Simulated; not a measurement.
## Electronic structure of C7H9N in real space

Input

```
crystal:
  periodic: [false, false, false]
  atoms:
    - {symbol: C, position_ang: [-1.269800, -1.460926, -0.697652]}
    - {symbol: C, position_ang: [-0.604122, -0.326233, -0.452791]}
    - {symbol: C, position_ang: [0.181499, -0.049309, 0.779862]}
    - {symbol: C, position_ang: [-0.014492, 1.290155, 1.543082]}
    - {symbol: C, position_ang: [1.502113, 1.329803, 1.822158]}
    - {symbol: C, position_ang: [1.691392, 0.358814, 0.623813]}
    - {symbol: C, position_ang: [2.696414, -0.684152, 0.698375]}
    - {symbol: N, position_ang: [3.482844, -1.537079, 0.795038]}
    - {symbol: H, position_ang: [-1.828981, -1.607918, -1.626082]}
    - {symbol: H, position_ang: [-1.274304, -2.284238, 0.025414]}
    - {symbol: H, position_ang: [-0.616989, 0.479683, -1.201682]}
    - {symbol: H, position_ang: [0.116116, -0.898368, 1.480978]}
    - {symbol: H, position_ang: [-0.317888, 2.090586, 0.848192]}
    - {symbol: H, position_ang: [-0.704295, 1.284793, 2.399949]}
    - {symbol: H, position_ang: [1.758946, 0.832009, 2.769378]}
    - {symbol: H, position_ang: [2.026757, 2.294945, 1.768828]}
    - {symbol: H, position_ang: [1.824669, 0.925201, -0.314692]}
basis:
  gaussian:
    orbitals: def2-SVPD
hamiltonian:
  xc: pbe0
output: {forces: true, orbitals: {seedname: orbitals}}
```

Command:

```sh
dft run input.yaml --threads 2 --pin off --max-ram 5220MiB --events-out events.jsonl --progress --plain --runs-dir runs
```

Geometry: r2SCAN-D4/def2-SVP.

Method: isolated molecule in a Gaussian basis; Kohn-Sham density functional theory, functional PBE0.

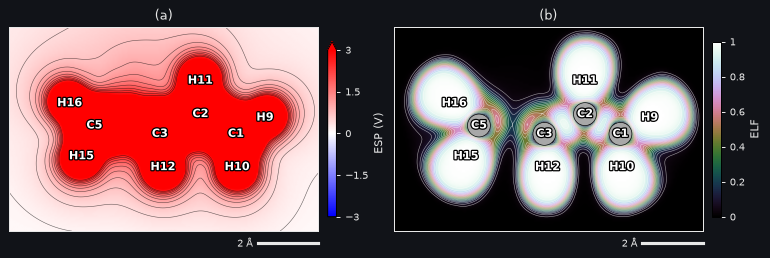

Figure 1. (a) molecular electrostatic potential; (b) ELF on the plane of atoms C2, C1 and H10. Grey discs cover the atomic cores in the ELF map.

Read the bonding off the picture.

Answer. The section cuts through C and H sites. C–C (1.34 Å): the ELF peaks at about 0.90 between the atoms: a short, multiple covalent bond. C–H (1.09 Å): the ELF climbs to about 1 towards the hydrogen, as it does in any bond to H (a covalent bond by its length). The potential has no marked negative region in this plane.

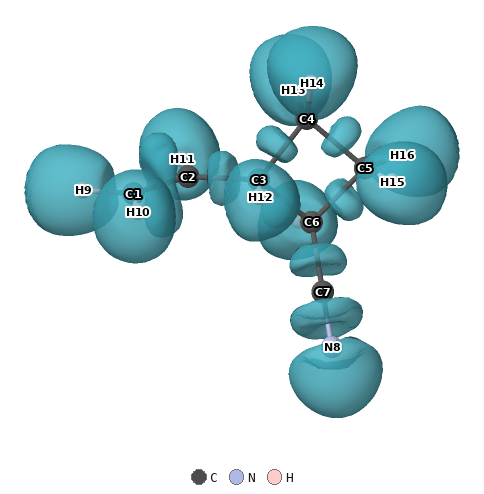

Figure 2. Isosurface of the ELF at 0.8 (cyan), seen at a tilt. Only the valence region is drawn (cores and ρ < 0.01 e/Å³ removed).

What do the ELF domains correspond to?

Answer. The surface consists of seven regions between bonded C–C atoms (shared pairs), one region between bonded C–N atoms (shared pairs), nine regions around hydrogen nuclei and one lobe on N, pointing away from the bonds (lone pairs). Along the contacts the grid gives the following. C–N (1.16 Å): the ELF peaks at about 0.85 between the atoms (a multiple bond).

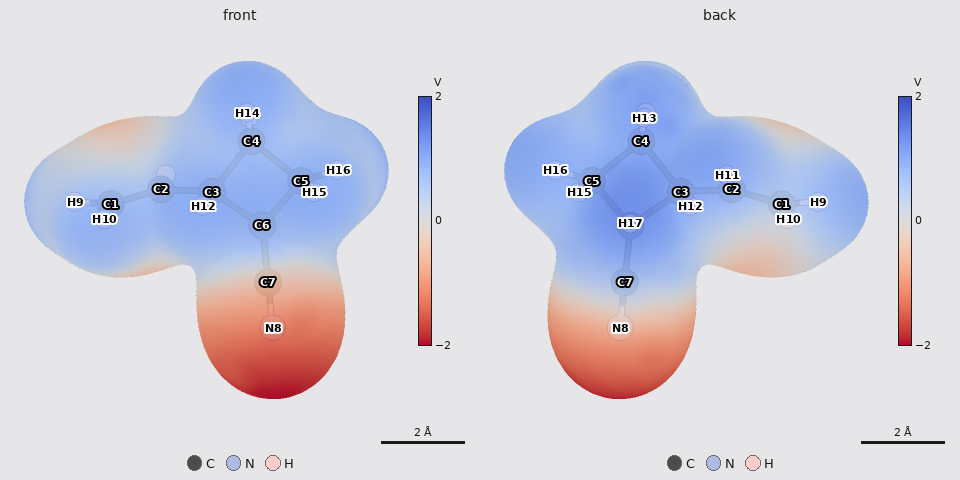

Figure 3. The electrostatic potential painted on the density surface at 0.002 e/bohr³, seen from the front and from behind; the colour scale runs from red (negative) to blue (positive).

Which sites attract a positive test charge, and which a negative one?

Answer. A positive charge is drawn to the negative regions and a negative charge to the positive ones. The most negative region (about −1.9 V) lies over N8, the most positive (about +1.3 V) over H17. N8 is a likely acceptor of a hydrogen bond.

How polar is the molecule by this calculation?

Answer. Its dipole moment is 4.31 D.

Time and hardware: the run behind this (17 atoms in its input) took 11 s (wall time) on 2 threads of Arm Neoverse V2. The host was shared with other jobs. The program was a development build.
